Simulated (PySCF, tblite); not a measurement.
# C2H4Br2, a complex of two parts: NMR shifts, interaction energy, infrared bands, spin-spin couplings and core binding energies, part 2 of 3

tblite 0.8.0 and PySCF 2.14.0. Atoms count from 0, parts from 1.

### Step 5. Interaction energy: wB97M-D3(BJ)/def2-TZVPD

The job: settings as JSON, then the geometry in Å.

```
{"job": {"kind": "inter", "xc": "wB97M-D3(BJ)", "basis": "def2-TZVPD", "pairs": false}, "charge": 0, "multiplicity": 1, "parts": [{"atoms": "0-1", "charge": 0, "multiplicity": 1}, {"atoms": "2-7", "charge": 0, "multiplicity": 1}]}
Br     1.068268     0.269253     0.350099
Br    -1.211814    -0.102557    -0.095600
C      3.854237     0.879512     0.203370
C      3.709650     0.488237     1.478899
H      3.769608     1.928775    -0.086603
H      4.082243     0.162492    -0.587648
H      3.501543     1.205443     2.275489
H      3.814729    -0.559401     1.767995
```

Method: wB97M-D3(BJ)/def2-TZVPD interaction energy, counterpoise and uncorrected, gas phase.

The program printed:

```text
part 1, own basis, geometry of the cluster
coarse grid: 14664 points
cycle   1  E = -5148.2883530897  dE = -2.078e+00  |g| = 4.125e-01  |ddm| = 1.552e+00
cycle   2  E = -5148.2993806034  dE = -1.103e-02  |g| = 2.920e-01  |ddm| = 3.355e-01
cycle   3  E = -5148.3071239946  dE = -7.743e-03  |g| = 8.679e-03  |ddm| = 1.482e-01
cycle   4  E = -5148.3071646802  dE = -4.069e-05  |g| = 1.911e-03  |ddm| = 1.175e-02
cycle   5  E = -5148.3071680408  dE = -3.361e-06  |g| = 4.176e-04  |ddm| = 3.897e-03
final grid: 26152 points
cycle   6  E = -5148.3071341221  dE = -8.204e-08  |g| = 2.358e-04  |ddm| = 7.899e-04
cycle   7  E = -5148.3071341340  dE = -1.189e-08  |g| = 1.597e-04  |ddm| = 3.376e-04
cycle   8  E = -5148.3071341401  dE = -6.107e-09  |g| = 1.689e-05  |ddm| = 1.113e-04
cycle   9  E = -5148.3071341403  dE = -1.919e-10  |g| = 8.197e-06  |ddm| = 2.952e-05
converged SCF energy = -5148.3071341403

part 2, own basis, geometry of the cluster
coarse grid: 20248 points
cycle   1  E = -78.6236013471  dE =  1.565e-02  |g| = 1.528e-01  |ddm| = 1.587e+00
cycle   2  E = -78.6289922464  dE = -5.391e-03  |g| = 8.017e-02  |ddm| = 2.434e-01
cycle   3  E = -78.6305681920  dE = -1.576e-03  |g| = 1.521e-02  |ddm| = 7.909e-02
cycle   4  E = -78.6306483649  dE = -8.017e-05  |g| = 1.743e-03  |ddm| = 2.515e-02
cycle   5  E = -78.6306501869  dE = -1.822e-06  |g| = 3.649e-04  |ddm| = 3.980e-03
final grid: 43904 points
cycle   6  E = -78.6306521698  dE = -1.311e-07  |g| = 1.373e-04  |ddm| = 3.471e-03
cycle   7  E = -78.6306521846  dE = -1.473e-08  |g| = 6.831e-05  |ddm| = 6.685e-04
cycle   8  E = -78.6306521865  dE = -1.977e-09  |g| = 3.243e-05  |ddm| = 1.862e-04
cycle   9  E = -78.6306521871  dE = -5.307e-10  |g| = 9.062e-06  |ddm| = 1.128e-04
converged SCF energy = -78.6306521871

part 1, own basis, relaxed alone
coarse grid: 14664 points
cycle   1  E = -5148.2886921119  dE = -2.032e+00  |g| = 4.158e-01  |ddm| = 1.565e+00
cycle   2  E = -5148.3001172837  dE = -1.143e-02  |g| = 2.962e-01  |ddm| = 3.425e-01
cycle   3  E = -5148.3083611146  dE = -8.244e-03  |g| = 9.005e-03  |ddm| = 1.528e-01
cycle   4  E = -5148.3084056690  dE = -4.455e-05  |g| = 2.023e-03  |ddm| = 1.256e-02
cycle   5  E = -5148.3084092416  dE = -3.573e-06  |g| = 6.167e-04  |ddm| = 4.103e-03
final grid: 26152 points
cycle   6  E = -5148.3084026404  dE = -1.104e-07  |g| = 3.660e-04  |ddm| = 8.876e-04
cycle   7  E = -5148.3084026640  dE = -2.364e-08  |g| = 2.411e-04  |ddm| = 4.758e-04
cycle   8  E = -5148.3084026782  dE = -1.418e-08  |g| = 2.159e-05  |ddm| = 1.721e-04
cycle   9  E = -5148.3084026784  dE = -2.310e-10  |g| = 1.096e-05  |ddm| = 2.977e-05
converged SCF energy = -5148.3084026784

part 2, own basis, relaxed alone
coarse grid: 20248 points
cycle   1  E = -78.6236370789  dE =  3.226e-02  |g| = 1.578e-01  |ddm| = 1.594e+00
cycle   2  E = -78.6291715889  dE = -5.535e-03  |g| = 8.449e-02  |ddm| = 2.543e-01
cycle   3  E = -78.6309170792  dE = -1.745e-03  |g| = 1.506e-02  |ddm| = 8.209e-02
cycle   4  E = -78.6309959943  dE = -7.892e-05  |g| = 1.738e-03  |ddm| = 2.536e-02
cycle   5  E = -78.6309978009  dE = -1.807e-06  |g| = 3.614e-04  |ddm| = 3.918e-03
final grid: 43904 points
cycle   6  E = -78.6309989325  dE = -1.197e-07  |g| = 1.307e-04  |ddm| = 5.406e-03
cycle   7  E = -78.6309989459  dE = -1.340e-08  |g| = 6.218e-05  |ddm| = 1.019e-03
cycle   8  E = -78.6309989477  dE = -1.774e-09  |g| = 2.677e-05  |ddm| = 2.241e-04
cycle   9  E = -78.6309989481  dE = -4.192e-10  |g| = 1.261e-06  |ddm| = 1.227e-04
converged SCF energy = -78.6309989481

cluster
final grid: 70056 points
cycle   1  E = -5226.9379664137  dE = -1.369e-02  |g| = 4.556e-02  |ddm| = 2.638e+00
cycle   2  E = -5226.9399217136  dE = -1.955e-03  |g| = 2.203e-02  |ddm| = 5.507e-01
cycle   3  E = -5226.9402508573  dE = -3.291e-04  |g| = 1.407e-02  |ddm| = 9.239e-02
cycle   4  E = -5226.9403728783  dE = -1.220e-04  |g| = 2.954e-03  |ddm| = 9.350e-02
cycle   5  E = -5226.9403793771  dE = -6.499e-06  |g| = 9.892e-04  |ddm| = 1.177e-02
cycle   6  E = -5226.9403798587  dE = -4.816e-07  |g| = 2.915e-04  |ddm| = 4.186e-03
cycle   7  E = -5226.9403799011  dE = -4.235e-08  |g| = 7.401e-05  |ddm| = 9.681e-04
cycle   8  E = -5226.9403799041  dE = -3.054e-09  |g| = 3.219e-05  |ddm| = 6.549e-04
cycle   9  E = -5226.9403799047  dE = -5.220e-10  |g| = 7.824e-06  |ddm| = 2.566e-04
converged SCF energy = -5226.9403799047

part 1 in the basis of the cluster
final grid: 70056 points
cycle   1  E = -5148.3075485382  dE = -4.275e-04  |g| = 2.728e-03  |ddm| = 2.028e+00
cycle   2  E = -5148.3075515157  dE = -2.978e-06  |g| = 4.763e-04  |ddm| = 3.364e-01
cycle   3  E = -5148.3075515909  dE = -7.519e-08  |g| = 2.410e-04  |ddm| = 4.953e-02
cycle   4  E = -5148.3075515989  dE = -8.018e-09  |g| = 1.958e-05  |ddm| = 4.146e-03
cycle   5  E = -5148.3075515991  dE = -2.246e-10  |g| = 4.373e-06  |ddm| = 1.081e-03
converged SCF energy = -5148.3075515991

part 2 in the basis of the cluster
final grid: 70056 points
cycle   1  E = -78.6307558050  dE = -1.036e-04  |g| = 2.094e-03  |ddm| = 3.570e-01
cycle   2  E = -78.6307596195  dE = -3.814e-06  |g| = 4.542e-04  |ddm| = 5.325e-02
cycle   3  E = -78.6307598595  dE = -2.400e-07  |g| = 1.293e-04  |ddm| = 1.139e-02
cycle   4  E = -78.6307598655  dE = -6.027e-09  |g| = 3.276e-05  |ddm| = 3.231e-04
cycle   5  E = -78.6307598663  dE = -7.849e-10  |g| = 6.763e-06  |ddm| = 1.564e-04
converged SCF energy = -78.6307598663

Interaction energy (kcal/mol)
  counterpoise       -3.072
  uncorrected        -3.410
  dispersion part    -1.774
  deformation         1.020
  binding            -2.052

Decomposition of the uncorrected value (kcal/mol)
  electrostatic     -14.270
  Pauli              22.742
  orbital           -10.108
  dispersion         -1.774

Charge of each part in the cluster: -0.060 0.060
```

Run time: 42 s. Hardware: 1 thread of Arm Neoverse V1, shared host; peak memory 0.85 GiB.

Contacts at this geometry (a selection, picked against the atoms' radii; other short pairs can be missing):

| atoms | distance (Å) | kind (by distance and angle) | angle (°) |
| --- | --- | --- | --- |
| Br0···C2 | 2.86 | inside the van der Waals sum | – |

The decomposition goes in steps from the parts' own densities: electrostatics between them unchanged, then the rise on making their orbitals orthogonal (called Pauli here; it holds the exchange-correlation between the parts too, so it can be small or negative at long range), then orbital relaxation, then the dispersion term. Charges of the parts share the cluster's density out in proportion to the parts' own densities.

The SCF energies in the log hold no dispersion term; the tabulated energies do.

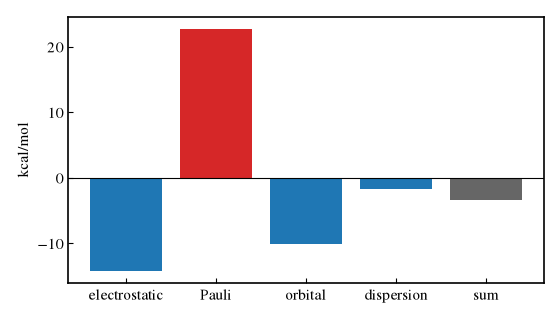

The terms of the uncorrected interaction energy.

The parts:

| part | SMILES | deformation (kcal/mol) | HOMO alone (eV) | charge in the cluster (e) |
| --- | --- | --- | --- | --- |
| 1 | BrBr | 0.80 | -10.44 | -0.060 |
| 2 | C=C | 0.22 | -10.27 | 0.060 |

### Step 6. Counterpoise and decomposition: PBE0-D3(BJ)/def2-TZVPD

The job: settings as JSON, then the geometry in Å.

```
{"job": {"kind": "inter", "xc": "PBE0", "basis": "def2-TZVPD", "disp": "d3bj"}, "charge": 0, "multiplicity": 1, "parts": [{"atoms": "0-1", "charge": 0, "multiplicity": 1}, {"atoms": "2-7", "charge": 0, "multiplicity": 1}]}
Br     1.068268     0.269253     0.350099
Br    -1.211814    -0.102557    -0.095600
C      3.854237     0.879512     0.203370
C      3.709650     0.488237     1.478899
H      3.769608     1.928775    -0.086603
H      4.082243     0.162492    -0.587648
H      3.501543     1.205443     2.275489
H      3.814729    -0.559401     1.767995
```

Level: PBE0-D3(BJ)/def2-TZVPD interaction energy, counterpoise and uncorrected, gas phase.

The program printed:

```text
part 1, own basis, geometry of the cluster
coarse grid: 14664 points
cycle   1  E = -5147.6941717844  dE = -2.029e+00  |g| = 4.166e-01  |ddm| = 1.595e+00
cycle   2  E = -5147.6990065119  dE = -4.835e-03  |g| = 3.181e-01  |ddm| = 3.045e-01
cycle   3  E = -5147.7064578117  dE = -7.451e-03  |g| = 2.162e-02  |ddm| = 1.611e-01
cycle   4  E = -5147.7065573078  dE = -9.950e-05  |g| = 8.023e-03  |ddm| = 2.245e-02
cycle   5  E = -5147.7065742138  dE = -1.691e-05  |g| = 5.809e-04  |ddm| = 6.117e-03
cycle   6  E = -5147.7065742747  dE = -6.088e-08  |g| = 9.438e-05  |ddm| = 6.897e-04
final grid: 26152 points
cycle   7  E = -5147.7065801322  dE = -1.684e-08  |g| = 9.334e-05  |ddm| = 4.982e-04
cycle   8  E = -5147.7065801325  dE = -3.629e-10  |g| = 8.257e-05  |ddm| = 1.151e-04
cycle   9  E = -5147.7065801331  dE = -5.321e-10  |g| = 3.400e-06  |ddm| = 4.439e-05
converged SCF energy = -5147.7065801331

part 2, own basis, geometry of the cluster
coarse grid: 4656 points
cycle   1  E = -78.4979226435  dE = -2.486e-02  |g| = 2.636e-01  |ddm| = 1.577e+00
cycle   2  E = -78.4966365566  dE =  1.286e-03  |g| = 2.765e-01  |ddm| = 4.574e-01
cycle   3  E = -78.5169853555  dE = -2.035e-02  |g| = 4.870e-03  |ddm| = 2.158e-01
cycle   4  E = -78.5169926985  dE = -7.343e-06  |g| = 5.707e-04  |ddm| = 7.701e-03
final grid: 43904 points
cycle   5  E = -78.5119555697  dE = -1.756e-05  |g| = 4.923e-03  |ddm| = 7.709e-02
cycle   6  E = -78.5119550960  dE =  4.737e-07  |g| = 5.051e-03  |ddm| = 8.307e-03
cycle   7  E = -78.5119617252  dE = -6.629e-06  |g| = 1.476e-04  |ddm| = 3.852e-03
cycle   8  E = -78.5119617263  dE = -1.181e-09  |g| = 1.271e-04  |ddm| = 2.770e-04
cycle   9  E = -78.5119617304  dE = -4.022e-09  |g| = 2.678e-05  |ddm| = 8.956e-05
cycle  10  E = -78.5119617306  dE = -1.821e-10  |g| = 1.255e-06  |ddm| = 2.938e-05
converged SCF energy = -78.5119617306

part 1, own basis, relaxed alone
coarse grid: 14664 points
cycle   1  E = -5147.6955175264  dE = -1.992e+00  |g| = 4.158e-01  |ddm| = 1.609e+00
cycle   2  E = -5147.7001486456  dE = -4.631e-03  |g| = 3.188e-01  |ddm| = 3.040e-01
cycle   3  E = -5147.7078029947  dE = -7.654e-03  |g| = 2.250e-02  |ddm| = 1.633e-01
cycle   4  E = -5147.7079140721  dE = -1.111e-04  |g| = 7.934e-03  |ddm| = 2.329e-02
cycle   5  E = -5147.7079303596  dE = -1.629e-05  |g| = 5.812e-04  |ddm| = 6.034e-03
cycle   6  E = -5147.7079304184  dE = -5.877e-08  |g| = 9.434e-05  |ddm| = 7.038e-04
final grid: 26152 points
cycle   7  E = -5147.7079424860  dE = -3.382e-09  |g| = 8.878e-05  |ddm| = 2.092e-04
cycle   8  E = -5147.7079424863  dE = -2.692e-10  |g| = 7.652e-05  |ddm| = 1.001e-04
cycle   9  E = -5147.7079424867  dE = -4.284e-10  |g| = 2.358e-06  |ddm| = 3.912e-05
converged SCF energy = -5147.7079424867

part 2, own basis, relaxed alone
coarse grid: 4656 points
cycle   1  E = -78.4970039007  dE = -1.071e-02  |g| = 2.713e-01  |ddm| = 1.584e+00
cycle   2  E = -78.4954211306  dE =  1.583e-03  |g| = 2.853e-01  |ddm| = 4.703e-01
cycle   3  E = -78.5170528033  dE = -2.163e-02  |g| = 5.060e-03  |ddm| = 2.231e-01
cycle   4  E = -78.5170606343  dE = -7.831e-06  |g| = 5.767e-04  |ddm| = 7.914e-03
final grid: 43904 points
cycle   5  E = -78.5122873314  dE = -1.754e-05  |g| = 4.891e-03  |ddm| = 6.978e-02
cycle   6  E = -78.5122868439  dE =  4.875e-07  |g| = 5.036e-03  |ddm| = 8.056e-03
cycle   7  E = -78.5122934222  dE = -6.578e-06  |g| = 1.118e-04  |ddm| = 3.849e-03
cycle   8  E = -78.5122934250  dE = -2.836e-09  |g| = 1.977e-05  |ddm| = 2.328e-04
cycle   9  E = -78.5122934251  dE = -8.504e-11  |g| = 6.383e-06  |ddm| = 4.318e-05
converged SCF energy = -78.5122934251

cluster
final grid: 70056 points
cycle   1  E = -5226.2247935731  dE = -1.895e-02  |g| = 7.033e-02  |ddm| = 2.263e+00
cycle   2  E = -5226.2239567187  dE =  8.369e-04  |g| = 9.382e-02  |ddm| = 2.823e-01
cycle   3  E = -5226.2264879370  dE = -2.531e-03  |g| = 1.678e-02  |ddm| = 1.103e-01
cycle   4  E = -5226.2265573819  dE = -6.944e-05  |g| = 4.177e-03  |ddm| = 4.543e-02
cycle   5  E = -5226.2265621590  dE = -4.777e-06  |g| = 2.202e-03  |ddm| = 1.495e-02
cycle   6  E = -5226.2265633212  dE = -1.162e-06  |g| = 3.513e-04  |ddm| = 4.309e-03
cycle   7  E = -5226.2265633561  dE = -3.491e-08  |g| = 5.024e-05  |ddm| = 5.864e-04
cycle   8  E = -5226.2265633568  dE = -6.858e-10  |g| = 2.223e-05  |ddm| = 2.699e-04
converged SCF energy = -5226.2265633568

part 1 in the basis of the cluster
final grid: 70056 points
cycle   1  E = -5147.7070916712  dE = -5.218e-04  |g| = 1.233e-03  |ddm| = 2.009e+00
cycle   2  E = -5147.7070920424  dE = -3.712e-07  |g| = 5.662e-04  |ddm| = 1.009e-01
cycle   3  E = -5147.7070920859  dE = -4.353e-08  |g| = 2.213e-04  |ddm| = 4.456e-03
cycle   4  E = -5147.7070920975  dE = -1.161e-08  |g| = 5.610e-05  |ddm| = 1.231e-03
cycle   5  E = -5147.7070920981  dE = -5.475e-10  |g| = 4.859e-06  |ddm| = 2.456e-04
converged SCF energy = -5147.7070920981

part 2 in the basis of the cluster
final grid: 70056 points
cycle   1  E = -78.5120589334  dE = -9.681e-05  |g| = 7.657e-04  |ddm| = 4.255e-01
cycle   2  E = -78.5120593402  dE = -4.069e-07  |g| = 2.649e-04  |ddm| = 1.911e-02
cycle   3  E = -78.5120593509  dE = -1.066e-08  |g| = 2.013e-04  |ddm| = 1.174e-03
cycle   4  E = -78.5120593616  dE = -1.068e-08  |g| = 2.597e-06  |ddm| = 1.859e-04
cycle   5  E = -78.5120593616  dE = -1.961e-12  |g| = 2.918e-06  |ddm| = 1.376e-05
converged SCF energy = -78.5120593616

Interaction energy (kcal/mol)
  counterpoise       -6.168
  uncorrected        -6.556
  dispersion part    -1.517
  deformation         1.065
  binding            -5.102

Decomposition of the uncorrected value (kcal/mol)
  electrostatic     -13.649
  Pauli              21.614
  orbital           -13.005
  dispersion         -1.517

Charge of each part in the cluster: -0.086 0.086
```

Wall time 22 s (1 thread of Arm Neoverse V1, shared host); peak memory 0.86 GiB.

Counterpoise interaction energy: -6.17 kcal/mol.

### Step 7. Counterpoise and decomposition: MP2/def2-TZVPD

The job: settings as JSON, then the geometry in Å.

```
{"job": {"kind": "inter", "xc": "MP2", "basis": "def2-TZVPD"}, "charge": 0, "multiplicity": 1, "parts": [{"atoms": "0-1", "charge": 0, "multiplicity": 1}, {"atoms": "2-7", "charge": 0, "multiplicity": 1}]}
Br     1.068268     0.269253     0.350099
Br    -1.211814    -0.102557    -0.095600
C      3.854237     0.879512     0.203370
C      3.709650     0.488237     1.478899
H      3.769608     1.928775    -0.086603
H      4.082243     0.162492    -0.587648
H      3.501543     1.205443     2.275489
H      3.814729    -0.559401     1.767995
```

Level: MP2/def2-TZVPD interaction energy, counterpoise and uncorrected, gas phase.

The program printed:

```text
part 1, own basis, geometry of the cluster
final grid: 26152 points
cycle   1  E = -5144.8039804638  dE = -2.116e+00  |g| = 2.860e-01  |ddm| = 1.523e+00
cycle   2  E = -5144.8175088455  dE = -1.353e-02  |g| = 1.436e-01  |ddm| = 2.511e-01
cycle   3  E = -5144.8200975905  dE = -2.589e-03  |g| = 1.787e-02  |ddm| = 8.812e-02
cycle   4  E = -5144.8202580129  dE = -1.604e-04  |g| = 4.167e-03  |ddm| = 2.354e-02
cycle   5  E = -5144.8202695033  dE = -1.149e-05  |g| = 9.820e-04  |ddm| = 6.469e-03
cycle   6  E = -5144.8202699279  dE = -4.245e-07  |g| = 1.914e-04  |ddm| = 1.168e-03
cycle   7  E = -5144.8202699446  dE = -1.667e-08  |g| = 3.090e-05  |ddm| = 2.721e-04
cycle   8  E = -5144.8202699450  dE = -4.138e-10  |g| = 3.163e-06  |ddm| = 6.182e-05
converged SCF energy = -5144.8202699450

part 2, own basis, geometry of the cluster
final grid: 43904 points
cycle   1  E = -78.0428196165  dE =  7.124e-02  |g| = 2.317e-01  |ddm| = 1.478e+00
cycle   2  E = -78.0622772661  dE = -1.946e-02  |g| = 6.058e-02  |ddm| = 2.054e-01
cycle   3  E = -78.0638235397  dE = -1.546e-03  |g| = 1.391e-02  |ddm| = 8.818e-02
cycle   4  E = -78.0638859100  dE = -6.237e-05  |g| = 2.632e-03  |ddm| = 1.570e-02
cycle   5  E = -78.0638896410  dE = -3.731e-06  |g| = 6.453e-04  |ddm| = 5.591e-03
cycle   6  E = -78.0638899354  dE = -2.944e-07  |g| = 1.420e-04  |ddm| = 2.345e-03
cycle   7  E = -78.0638899533  dE = -1.790e-08  |g| = 1.577e-05  |ddm| = 5.069e-04
cycle   8  E = -78.0638899535  dE = -1.770e-10  |g| = 5.274e-06  |ddm| = 1.029e-04
converged SCF energy = -78.0638899535

part 1, own basis, relaxed alone
final grid: 26152 points
cycle   1  E = -5144.8048461209  dE = -2.062e+00  |g| = 2.909e-01  |ddm| = 1.538e+00
cycle   2  E = -5144.8189359068  dE = -1.409e-02  |g| = 1.474e-01  |ddm| = 2.565e-01
cycle   3  E = -5144.8217328491  dE = -2.797e-03  |g| = 1.800e-02  |ddm| = 9.135e-02
cycle   4  E = -5144.8218980604  dE = -1.652e-04  |g| = 4.299e-03  |ddm| = 2.375e-02
cycle   5  E = -5144.8219101469  dE = -1.209e-05  |g| = 1.080e-03  |ddm| = 6.539e-03
cycle   6  E = -5144.8219106503  dE = -5.034e-07  |g| = 1.901e-04  |ddm| = 1.295e-03
cycle   7  E = -5144.8219106666  dE = -1.636e-08  |g| = 2.978e-05  |ddm| = 2.742e-04
cycle   8  E = -5144.8219106670  dE = -3.656e-10  |g| = 3.080e-06  |ddm| = 6.117e-05
converged SCF energy = -5144.8219106670

part 2, own basis, relaxed alone
final grid: 43904 points
cycle   1  E = -78.0435180497  dE =  9.097e-02  |g| = 2.318e-01  |ddm| = 1.483e+00
cycle   2  E = -78.0628759137  dE = -1.936e-02  |g| = 6.005e-02  |ddm| = 2.072e-01
cycle   3  E = -78.0644064844  dE = -1.531e-03  |g| = 1.287e-02  |ddm| = 8.850e-02
cycle   4  E = -78.0644606956  dE = -5.421e-05  |g| = 2.637e-03  |ddm| = 1.478e-02
cycle   5  E = -78.0644642737  dE = -3.578e-06  |g| = 6.401e-04  |ddm| = 5.432e-03
cycle   6  E = -78.0644645556  dE = -2.819e-07  |g| = 1.396e-04  |ddm| = 2.338e-03
cycle   7  E = -78.0644645728  dE = -1.726e-08  |g| = 1.474e-05  |ddm| = 5.130e-04
cycle   8  E = -78.0644645730  dE = -1.740e-10  |g| = 1.972e-06  |ddm| = 1.071e-04
converged SCF energy = -78.0644645730

cluster
final grid: 9552 points
cycle   1  E = -5222.8775094651  dE = -1.280e-02  |g| = 4.206e-02  |ddm| = 1.780e+00
cycle   2  E = -5222.8792543576  dE = -1.745e-03  |g| = 1.798e-02  |ddm| = 2.630e-01
cycle   3  E = -5222.8796454669  dE = -3.911e-04  |g| = 1.037e-02  |ddm| = 6.339e-02
cycle   4  E = -5222.8797173764  dE = -7.191e-05  |g| = 2.632e-03  |ddm| = 2.884e-02
cycle   5  E = -5222.8797255324  dE = -8.156e-06  |g| = 8.118e-04  |ddm| = 1.328e-02
cycle   6  E = -5222.8797260393  dE = -5.069e-07  |g| = 2.337e-04  |ddm| = 2.341e-03
cycle   7  E = -5222.8797260969  dE = -5.755e-08  |g| = 8.673e-05  |ddm| = 1.187e-03
cycle   8  E = -5222.8797261027  dE = -5.803e-09  |g| = 2.378e-05  |ddm| = 3.435e-04
cycle   9  E = -5222.8797261031  dE = -3.765e-10  |g| = 7.839e-06  |ddm| = 9.067e-05
converged SCF energy = -5222.8797261031

part 1 in the basis of the cluster
final grid: 9552 points
cycle   1  E = -5144.8207386472  dE = -4.744e-04  |g| = 3.234e-03  |ddm| = 1.709e+00
cycle   2  E = -5144.8207422659  dE = -3.619e-06  |g| = 4.670e-04  |ddm| = 2.523e-01
cycle   3  E = -5144.8207423468  dE = -8.085e-08  |g| = 1.469e-04  |ddm| = 3.717e-02
cycle   4  E = -5144.8207423496  dE = -2.819e-09  |g| = 2.390e-05  |ddm| = 2.679e-03
cycle   5  E = -5144.8207423498  dE = -2.547e-10  |g| = 6.213e-06  |ddm| = 7.513e-04
converged SCF energy = -5144.8207423498

part 2 in the basis of the cluster
final grid: 9552 points
cycle   1  E = -78.0639753882  dE = -8.345e-05  |g| = 1.900e-03  |ddm| = 3.449e-01
cycle   2  E = -78.0639782495  dE = -2.861e-06  |g| = 3.956e-04  |ddm| = 5.196e-02
cycle   3  E = -78.0639784275  dE = -1.780e-07  |g| = 6.470e-05  |ddm| = 1.049e-02
cycle   4  E = -78.0639784316  dE = -4.052e-09  |g| = 2.069e-05  |ddm| = 2.908e-04
cycle   5  E = -78.0639784319  dE = -3.324e-10  |g| = 6.499e-06  |ddm| = 6.116e-05
converged SCF energy = -78.0639784319

Interaction energy (kcal/mol)
  counterpoise       -4.433
  uncorrected        -6.297
  dispersion part     0.000
  deformation         1.030
  binding            -3.403

Decomposition of the uncorrected value (kcal/mol)
  electrostatic     -15.780
  Pauli              27.985
  orbital            -9.425
  dispersion          0.000
  correlation        -9.076

Charge of each part in the cluster: -0.053 0.053
```

It took 13 s on 1 thread of Arm Neoverse V1, shared host; peak memory 0.57 GiB.

Counterpoise interaction energy: -4.43 kcal/mol.

[end of part 2 of 3]
